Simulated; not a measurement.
# Run report: H$_{14}$SO$_{6}$, molecular dynamics (part 2 of 2)

H$_{14}$SO$_{6}$ (disordered cell, 21 atoms in the cell); DFT LDA, scalar-relativistic, plane waves, PAW, no spin polarisation; cutoff 420 eV, 1×1×1 k-mesh, Fermi–Dirac smearing of 0.05 eV. It belongs to a series of runs on one base structure; here: dynamics from the start.

Geometry of the input (Å; fractional positions):
```
6.2145  0.0000  0.0000
0.0000  6.2145  0.0000
0.0000  0.0000  6.2145
O  0.7288  0.8509  0.8657
H  0.7642  0.7466  0.9904
H  0.8044  0.9860  0.8913
O  0.7660  0.5677  0.1574
H  0.8015  0.6252  0.3149
H  0.8793  0.4529  0.1458
O  0.9002  0.6760  0.5157
H  1.0555  0.7139  0.5009
H  0.8375  0.7489  0.6451
O  0.3163  0.7833  0.4847
H  0.3769  0.8256  0.3461
H  0.3136  0.9177  0.5766
O  0.3336  0.0429  0.8348
H  0.4065  0.1892  0.8286
H  0.4598  -0.0540  0.8583
O  0.5480  0.3945  0.8382
H  0.6085  0.4616  0.9718
H  0.5406  0.5060  0.7281
S  0.1248  0.2306  0.2429
H  0.2667  0.3947  0.2087
H  0.2061  0.1212  0.0585
```

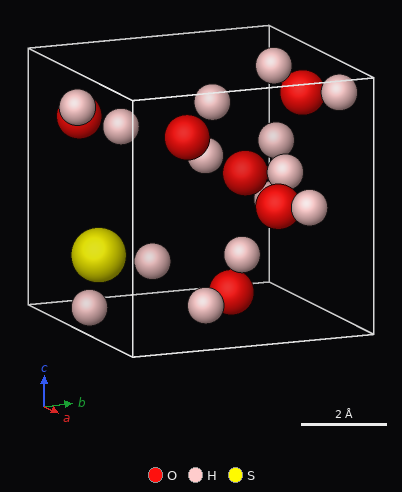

Fig. 1: The geometry at step 167 of the log (spheres-only view of the cell of the calculation, seen slightly off an axis).

```
SCF converged after 8 iterations
Free energy (F): -4421.973238 eV
Harris-Foulkes:  -4421.973238 eV  (|F-HF|=4.18e-10)
Internal energy: -4421.973238 eV  (E = F + TS)
E sigma→0 (E₀):  -4421.973238 eV
Fermi energy:    -0.294724 eV
--- Per-component energies (eV) ---
  E_band       = -520.814199
  E_kinetic    = 1337.106534
  E_local      = -4529.950072  (includes V_loc(G=0)·N_el)
  E_nonlocal   = 352.980982
  E_hartree    = 1677.475660
  E_xc         = -645.401371
  E_vxc        = -796.260445  (∫ρ·V_xc dr)
  E_paw        = -1462.613907  (= ΣΔE_a)
  E_vpaw       = -239.641290  (= ΣTr[D̂ρ^β])
  E_aug_tail   = 0.000353  (compensation charges beyond the density's cutoff)
  E_ewald      = -1152.306143
  E_core_change = 0.734726  (= ΣΔE_core)
  E_smearing   = -0.000000  (= −TS)
  E_closure    = -0.000000  (closes the sum)
  Σ components = -4421.973238   (vs F -4421.973238, Δ=0.00e0)
--- Forces (eV/Å), atoms counted from 1 ---
  atom   1  O      2.00660344     0.01209140     0.57577941
  atom   2  H     -0.39145113     1.00575263     0.44945480
  atom   3  H     -1.48905771    -0.82735240    -0.08656588
  atom   4  O     -0.63240137    -0.18413279    -1.96410569
  atom   5  H      0.35602942    -0.23406551     0.37467003
  atom   6  H      0.22842602    -0.02362649     0.24968766
  atom   7  O      1.61786927     0.28208143     0.37791562
  atom   8  H     -1.10302111    -0.37394370     0.45988558
  atom   9  H     -0.31458091     0.37279368    -0.48265135
  atom  10  O      0.05946700    -0.51349502     0.39197542
  atom  11  H     -0.08801627     0.38965308    -0.56179115
  atom  12  H      0.14039454    -0.04008983    -0.14374342
  atom  13  O     -0.11328738    -0.21856589     0.16121333
  atom  14  H     -0.07524963     0.55916369    -0.21358523
  atom  15  H     -0.42492618    -0.04265891     0.50215731
  atom  16  O      0.96979921    -0.40419802    -0.36710684
  atom  17  H     -1.23723010     0.57748405     0.29790445
  atom  18  H      0.39598625    -0.27702446     0.04307510
  atom  19  S      0.84703260    -0.22999659    -1.26686564
  atom  20  H     -0.47580555     0.00305503    -0.00169252
  atom  21  H     -0.27656964     0.16716881     1.20434557
  max |Σ_I F_I| component: 9.42e-5 eV/Å
--- MD trajectory: 300 steps, t = 0.0 → 225.0 fs ---
  final state: T = 309.5 K   F+E_penalty+E_count = -4421.97323804 eV   E_kin = 0.840008 eV
```

**Trajectory as extended XYZ (Å, eV, eV/Å), 10 of the 301 frames kept, from step=0 to step=300**
```
21
Lattice="6.2145 0.0000 0.0000 0.0000 6.2145 0.0000 0.0000 0.0000 6.2145" Properties=species:S:1:pos:R:3:forces:R:3 step=0 time_fs=0.0 energy=-4422.26611 temperature=285.7
O     4.5290    5.2876    5.3797   -0.0452   0.0703   0.0238
H     4.7488    4.6399    6.1547    0.0210  -0.0465   0.0514
H     4.9989    6.1275    5.5391    0.0260  -0.0274   0.0048
O     4.7606    3.5282    0.9783    0.1611  -0.0835   0.0156
H     4.9811    3.8850    1.9571   -0.0472  -0.0152  -0.0262
H     5.4642    2.8144    0.9062   -0.1067   0.0775  -0.0410
O     5.5945    4.2012    3.2047   -0.0934  -0.0986  -0.0489
H     6.5591    4.4365    3.1130    0.1021   0.0725   0.0295
H     5.2045    4.6540    4.0088    0.0319  -0.0004  -0.0216
O     1.9654    4.8680    3.0121    0.0163   0.3689   0.1753
H     2.3423    5.1305    2.1511   -0.1366   0.0671   0.1967
H     1.9486    5.7028    3.5835    0.0268  -0.4152  -0.0879
O     2.0731    0.2663    5.1878    0.1128  -0.1308  -0.1539
H     2.5261    1.1759    5.1495    0.0161   0.0926  -0.1034
H     2.8575   -0.3354    5.3340    0.0488   0.0526   0.0587
O     3.4053    2.4516    5.2091   -0.0282   0.0734   0.0297
H     3.7817    2.8684    6.0394   -0.0233  -0.0124  -0.0184
H     3.3596    3.1447    4.5249   -0.0533  -0.0082  -0.0329
S     0.7756    1.4329    1.5092    0.1520  -0.0231  -0.2204
H     1.6572    2.4530    1.2968   -0.1160  -0.1192   0.0403
H     1.2809    0.7531    0.3636   -0.0650   0.1056   0.1289
21
Lattice="6.2145 0.0000 0.0000 0.0000 6.2145 0.0000 0.0000 0.0000 6.2145" Properties=species:S:1:pos:R:3:forces:R:3 step=33 time_fs=24.8 energy=-4421.89620 temperature=143.2
O     4.5477    5.3195    5.3657    0.2943   0.6036  -0.3944
H     4.7489    4.6685    6.1122    0.1421  -0.4653   0.3620
H     5.2162    6.0434    5.3875   -0.4031  -0.3051   0.1183
O     4.6698    3.4868    0.9581    0.7380  -0.5186   0.1954
H     4.9727    3.9159    1.8952    0.0202  -0.7436  -0.1459
H     5.2409    2.6218    0.8354   -0.4564   1.6558   0.5110
O     5.6129    4.1739    3.1692   -1.5499  -0.6692  -0.6778
H     6.5580    4.3630    3.0573    1.1610   0.5090   0.3865
H     5.1696    4.5749    3.9581    0.2449   0.1659   0.1787
O     1.9391    4.8022    3.0525   -0.4823   0.2038   1.9318
H     2.1953    5.0081    2.1616    0.3746   0.7094  -0.8696
H     1.8950    5.6440    3.6453    0.2787  -0.7420  -0.7149
O     2.1317    0.2858    5.2244    0.8347   0.0849  -0.3280
H     2.5491    1.2375    5.1778   -0.2465  -0.3869   0.0716
H     2.9876   -0.2531    5.3671   -0.5048   0.2808  -0.0369
O     3.3646    2.5417    5.3068   -0.2874  -0.6940  -0.0455
H     3.5949    3.0592    6.1258    0.3434  -0.2037   0.4509
H     3.0698    3.1945    4.6764   -0.3540   0.6796  -1.0312
S     0.7950    1.4589    1.4683    0.3103   0.0455  -0.2172
H     1.8232    2.3893    1.4288   -0.5546  -0.4378  -0.0982
H     1.2917    0.7671    0.3056    0.0968   0.2280   0.3533
21
Lattice="6.2145 0.0000 0.0000 0.0000 6.2145 0.0000 0.0000 0.0000 6.2145" Properties=species:S:1:pos:R:3:forces:R:3 step=67 time_fs=50.2 energy=-4421.91446 temperature=193.0
O     4.5791    5.2500    5.3803    0.6533   0.3760   0.6386
H     4.6667    4.5538    6.1575   -0.0742  -0.2234  -0.0174
H     5.2493    5.9245    5.6647   -0.4803  -0.2810  -0.5179
O     4.6565    3.5294    1.0335   -0.6758  -0.0721  -1.4745
H     4.8989    4.0003    1.9538    0.5684  -0.7010   0.2486
H     5.3099    2.7826    0.9039    0.1519   0.3159   0.4799
O     5.5747    4.1328    3.1226    0.7589   0.6874   0.5655
H     6.5560    4.4759    3.0898   -0.9968  -0.3324   0.1738
H     5.0774    4.5065    3.9127    0.6936   0.0770  -0.1128
O     1.9572    4.8122    3.1176   -0.6726  -0.8764   1.3739
H     2.3064    5.2187    2.3290    0.3182   0.7435  -0.4997
H     2.0425    5.4313    3.9194    0.0206   0.5293  -0.6558
O     2.2673    0.2820    5.1823    0.0367   0.2900  -0.2470
H     2.6908    1.2238    5.0964   -0.6787  -0.0457  -0.1690
H     3.1106   -0.2104    5.3638    0.3504  -0.5350   0.3128
O     3.2141    2.6077    5.2244    0.1455  -1.7644   0.6683
H     3.6780    2.9171    6.0314    0.2212   0.4723   0.6037
H     3.0359    3.3109    4.6322   -0.3803   1.5141  -1.3630
S     0.7871    1.4754    1.4047   -1.3838  -2.0081  -0.2522
H     1.6340    2.4184    1.2066    1.3929   1.6478  -0.3184
H     1.2639    0.8183    0.2113    0.0311   0.1858   0.5626
21
Lattice="6.2145 0.0000 0.0000 0.0000 6.2145 0.0000 0.0000 0.0000 6.2145" Properties=species:S:1:pos:R:3:forces:R:3 step=100 time_fs=75.0 energy=-4421.82996 temperature=294.8
O     4.5805    5.1559    5.4157    0.7942  -0.0431   1.4150
H     4.8539    4.4446    6.2819   -0.9652   1.1545  -0.9196
H     4.9722    6.0497    5.5974    0.0516  -0.8269  -0.1578
O     4.6254    3.4316    0.9710   -0.0283  -0.1501  -0.4566
H     4.7976    3.6499    1.9733    0.6049   0.5137   0.0523
H     5.3653    2.8008    0.7652    0.2699  -0.4267   0.3020
O     5.6220    4.1901    3.1779   -1.6981  -0.9008  -0.6373
H     6.5663    4.4044    3.1416    1.1978   0.3855   0.1486
H     5.1901    4.5524    3.9918    0.1379   0.2145   0.3538
O     1.9581    4.8859    3.1823   -0.6654  -0.7927   2.0629
H     2.1714    5.1468    2.3099    0.5282   0.8607  -1.6294
H     1.9874    5.6905    3.8356    0.3794  -0.2505  -0.3256
O     2.3786    0.2819    5.0747   -0.9897   0.0259   0.2354
H     2.6863    1.2411    4.9967   -0.0435   0.2464  -0.2497
H     3.1342   -0.2636    5.4069    0.3934  -0.3970  -0.1232
O     3.0676    2.6762    4.9764    1.3137   0.1002   1.9896
H     3.6426    2.9973    5.7750   -1.1048  -0.3798  -1.2712
H     2.9192    3.4128    4.3732   -0.2496   0.7435  -0.6242
S     0.7803    1.4613    1.3370    1.3677   0.9721  -0.7100
H     1.7886    2.4645    1.0369   -1.2701  -1.1474   0.4012
H     1.2726    0.7576    0.2160   -0.0238   0.0982   0.1439
21
Lattice="6.2145 0.0000 0.0000 0.0000 6.2145 0.0000 0.0000 0.0000 6.2145" Properties=species:S:1:pos:R:3:forces:R:3 step=133 time_fs=99.8 energy=-4421.86381 temperature=364.9
O     4.4791    5.1430    5.5062    0.5380   1.0706  -0.5672
H     4.5725    4.4198    6.2440    0.2923  -0.3194   0.3165
H     5.2224    5.7865    5.5963   -0.4723  -0.3918  -0.0588
O     4.5901    3.3090    0.8692    0.8942   0.2714   1.2128
H     4.9320    3.7587    1.7513   -0.4151  -0.5006  -0.1024
H     5.3615    2.6620    0.7387   -0.5467   0.1847  -0.1709
O     5.6533    4.1537    3.1696    0.3257  -0.5038  -2.1983
H     6.5960    4.4525    3.2411    0.3865   0.1672   0.1223
H     5.2357    4.1828    4.0177   -0.8910   0.2620   1.4843
O     1.9511    4.9249    3.1686   -0.0949  -0.4319   0.4977
H     1.9650    5.2482    2.2750    0.1283   0.2567  -1.2299
H     2.1308    5.7738    3.7395   -0.2906  -0.4434   0.5799
O     2.3295    0.2379    5.0126    1.2188  -0.2966   0.3414
H     2.6081    1.1851    4.8722   -0.0457   0.4553   0.0620
H     3.2476   -0.2700    5.2060   -1.1072   0.4816   0.0912
O     3.0582    2.7442    4.7429    0.2186   1.9591   0.6042
H     3.3764    3.4014    5.4580   -0.4500  -1.6803  -1.0622
H     2.6743    3.3742    4.0650    0.1209  -0.3427   0.1169
S     0.7647    1.4914    1.2815    0.2479   0.6712   0.7852
H     1.7489    2.4596    1.1546   -0.4374  -0.3891   0.0873
H     1.3743    0.7821    0.3138    0.3799  -0.4803  -0.9119
21
Lattice="6.2145 0.0000 0.0000 0.0000 6.2145 0.0000 0.0000 0.0000 6.2145" Properties=species:S:1:pos:R:3:forces:R:3 step=167 time_fs=125.2 energy=-4421.74262 temperature=413.0
O     4.4442    5.1481    5.5930    0.9884   1.0283   0.2250
H     4.5099    4.3754    6.3264    0.4090   0.3489  -0.4170
H     5.2531    5.7421    5.7087   -1.2800  -0.9642  -0.0962
O     4.5311    3.2724    0.9375   -0.7480  -0.8706   0.0368
H     4.7952    3.4344    1.8916    0.3227   0.8823   0.6136
H     4.9896    2.4134    0.7859    0.2735   0.1758  -0.4689
O     5.5202    4.0539    3.1437    2.3409   0.2183  -0.4095
H     6.4967    4.4341    3.2865   -1.5242  -0.8540  -0.7763
H     5.0013    4.4594    3.8364   -0.8642   0.2974   1.1853
O     1.8654    4.7878    3.1452   -0.3753  -0.0180   2.6538
H     1.9796    5.4284    2.4770    0.2011   1.2299  -2.5759
H     2.0168    5.5184    3.9085   -0.1414  -0.6499   0.1867
O     2.2716    0.3318    5.0023   -1.0031   1.1518  -0.8236
H     2.5100    1.3052    4.7136    0.0069  -0.4237   0.0482
H     3.0607   -0.0576    5.4142    1.3032  -0.6393   0.3744
O     2.9950    2.7985    4.4177   -0.0921   1.4015   1.6000
H     3.1860    3.3656    5.2622   -0.1853  -1.4381  -1.7555
H     2.5217    3.4731    3.8226    0.3924  -0.4669   0.1409
S     0.7819    1.4801    1.2308   -0.6875  -0.5489   0.8922
H     1.6238    2.5036    1.1615    0.4010   0.7725   0.1318
H     1.3719    0.9869    0.1217    0.2618  -0.6330  -0.7657
21
Lattice="6.2145 0.0000 0.0000 0.0000 6.2145 0.0000 0.0000 0.0000 6.2145" Properties=species:S:1:pos:R:3:forces:R:3 step=200 time_fs=150.0 energy=-4421.87219 temperature=344.4
O     4.4485    5.2057    5.6823    1.2572  -0.4352   0.2717
H     4.5628    4.2799    6.2975   -0.5427   0.8784   0.1346
H     5.2631    5.7466    5.8953   -1.0052  -0.4988  -0.3231
O     4.3718    3.2639    1.0232    0.3577  -0.1194  -0.0643
H     4.7700    3.5521    1.9539   -0.5107   0.1843  -0.0186
H     4.9097    2.4518    0.8642    0.0830   0.0430  -0.1709
O     5.3295    3.8828    3.2405    2.1315   0.7637   0.7259
H     6.3199    4.1934    3.2485   -0.9679  -0.4100  -0.4380
H     5.0397    4.2717    4.1102   -0.5698   0.0003  -0.3417
O     1.7371    4.7978    3.2107   -0.8416   0.7042   1.7054
H     1.8219    5.2943    2.4062    0.1291   0.6419  -1.4427
H     1.7683    5.6269    3.9208    0.5517  -1.0553  -0.3029
O     2.2902    0.4029    4.9416    0.4245  -1.8562   0.6378
H     2.4984    1.2474    4.4536    0.3919   0.7753   0.1401
H     3.1594   -0.0840    5.2853   -0.9053   0.6491  -0.5709
O     2.9010    2.7321    4.1790    1.1513   1.0962   1.7081
H     3.3140    3.2675    4.9539   -0.8245  -1.4124  -1.4217
H     2.5634    3.4754    3.6133   -0.3534   0.2063  -0.1803
S     0.7771    1.3967    1.2726    0.4752   0.7460   0.5622
H     1.7329    2.4444    1.3000   -0.7623  -0.9111  -0.0934
H     1.3601    0.8363    0.1609    0.3300   0.0097  -0.5170
21
Lattice="6.2145 0.0000 0.0000 0.0000 6.2145 0.0000 0.0000 0.0000 6.2145" Properties=species:S:1:pos:R:3:forces:R:3 step=233 time_fs=174.8 energy=-4421.99927 temperature=366.9
O     4.4489    5.1651    5.6412    0.3348   0.0811   1.4215
H     4.2220    4.5138    6.5214    0.8313   0.0392  -1.2833
H     5.2332    5.7098    5.9282   -0.8337  -0.4878  -0.3385
O     4.2484    3.3117    1.0925   -0.2797   0.2829   0.5899
H     4.5560    3.5248    2.0763    0.0609  -0.2267  -0.3611
H     4.8504    2.6159    0.7359    0.1400   0.3508   0.4068
O     5.2520    3.9004    3.4277    0.1324   0.2452   0.2790
H     6.2046    4.1463    3.3518    0.2830   0.0846  -0.2009
H     4.9806    4.3893    4.2735   -0.2920  -0.2984  -0.4636
O     1.6107    4.7843    3.1722   -0.3338  -1.8092   0.4348
H     1.5678    5.1380    2.2954    0.0506   0.8362  -1.2449
H     1.9281    5.4999    3.7862    0.1175   1.1416   0.7219
O     2.3352    0.3420    4.8744   -0.2988  -0.0415  -0.1155
H     2.5469    1.2574    4.4491   -0.1240  -0.4164   0.0206
H     3.1677   -0.1328    5.1598    0.2324   0.2468   0.1559
O     2.9065    2.6496    3.9849    0.3956  -0.1854   0.8377
H     3.3515    2.9324    4.8288   -0.4341   0.1570  -1.0747
H     2.4718    3.4380    3.5358   -0.0695   0.1450   0.4039
S     0.8175    1.3966    1.3570   -0.4943   0.1924   0.7023
H     1.8572    2.2598    1.2738    0.1753   0.1866   0.1474
H     1.2223    0.8910    0.1870    0.4062  -0.5242  -1.0392
21
Lattice="6.2145 0.0000 0.0000 0.0000 6.2145 0.0000 0.0000 0.0000 6.2145" Properties=species:S:1:pos:R:3:forces:R:3 step=267 time_fs=200.2 energy=-4421.93753 temperature=389.7
O     4.4285    5.0778    5.5966    1.4867   1.4440   0.2038
H     4.3817    4.4122    6.4056    0.0222  -0.4306   0.1224
H     5.3159    5.5774    5.6525   -1.6938  -0.9216   0.1041
O     4.1908    3.3702    1.2043   -0.0060   0.8136   0.6372
H     4.5319    3.7318    2.1427    0.0779  -0.8765  -0.6336
H     4.7245    2.5720    1.0297    0.3184   0.0700   0.1619
O     5.3474    3.8786    3.5075   -2.3337   0.3698   0.1806
H     6.1869    4.3610    3.4008    1.5556   0.1768  -0.2738
H     4.8192    4.5087    4.1191    0.5256  -0.9619  -0.2786
O     1.5028    4.7559    3.1867    0.2850   0.6062   2.1357
H     1.4304    5.2475    2.3724    0.0781   0.7215  -1.1011
H     1.8710    5.5366    3.9350   -0.1691  -0.5957  -1.0293
O     2.4398    0.2832    4.7671   -1.3286   0.0450  -0.1518
H     2.6281    1.2250    4.3750    0.0828  -0.0772   0.1121
H     3.1528   -0.1910    5.2649    0.7988   0.1336  -0.0363
O     2.8385    2.6600    3.8395    1.1144  -0.3965   1.0972
H     3.6234    3.0403    4.3636   -1.4089  -0.3788  -1.2207
H     2.1823    3.3791    3.5644    0.4759   0.3567   0.1016
S     0.8202    1.3469    1.3573    0.5386  -0.2783  -0.6810
H     2.0065    2.0318    1.4776   -0.2389   0.0417   0.1583
H     1.2863    0.8675    0.1197   -0.1810   0.1382   0.3911
21
Lattice="6.2145 0.0000 0.0000 0.0000 6.2145 0.0000 0.0000 0.0000 6.2145" Properties=species:S:1:pos:R:3:forces:R:3 step=300 time_fs=225.0 energy=-4421.97324 temperature=309.5
O     4.4302    4.9992    5.5384    2.0066   0.0121   0.5758
H     4.3865    4.1893    6.2229   -0.3915   1.0058   0.4495
H     5.3040    5.4803    5.7257   -1.4891  -0.8274  -0.0866
O     4.1962    3.3926    1.3577   -0.6324  -0.1841  -1.9641
H     4.5708    3.8274    2.1991    0.3560  -0.2341   0.3747
H     4.7585    2.6120    1.1966    0.2284  -0.0236   0.2497
O     5.3016    3.7879    3.4186    1.6179   0.2821   0.3779
H     6.2701    4.2014    3.2496   -1.1030  -0.3739   0.4599
H     5.0604    4.0858    4.3456   -0.3146   0.3728  -0.4827
O     1.3812    4.8998    3.2453    0.0595  -0.5135   0.3920
H     1.5141    5.3715    2.4057   -0.0880   0.3897  -0.5618
H     1.7375    5.5924    3.9579    0.1404  -0.0401  -0.1437
O     2.4873    0.2844    4.7804   -0.1133  -0.2186   0.1612
H     2.5948    1.2014    4.3902   -0.0752   0.5592  -0.2136
H     3.3760   -0.1795    4.8983   -0.4249  -0.0427   0.5022
O     2.7527    2.6987    3.8629    0.9698  -0.4042  -0.3671
H     3.7028    2.6906    3.5154   -1.2372   0.5775   0.2979
H     2.2587    3.5252    3.5390    0.3960  -0.2770   0.0431
S     0.9163    1.2605    1.3190    0.8470  -0.2300  -1.2669
H     2.1320    1.8398    1.6340   -0.4758   0.0031  -0.0017
H     1.4183    0.9137   -0.0022   -0.2766   0.1672   1.2043
```

**Results in brief**

| quantity | value |
| --- | --- |
| outcome | finished |
| mean temperature over the second half | 346 K |
| trajectory | 300 steps, 225 fs |
| ensemble | nvt_langevin |
| temperature in the input | 300.0 K |
| time step | 0.75 fs |
| electrons treated | 56 |
| potential energy (free energy of the electrons) (last step) | −4421.9732 eV |
| Fermi energy (last step) | −0.295 eV |
| largest force (length of the vector) (last step) | 2.088 eV/Å |
| wall time | 2.8 min |
| peak memory | 0.31 GiB |

**Notes**

The k-point mesh may be coarse for a cell of this size, so the results may not be converged. So short a trajectory is not equilibrated. The logged temperature at the start can lie below the typed one, since it is counted over all degrees of freedom.

Hardware: one thread of Arm Neoverse V2. The host was shared, and the program was a development build.
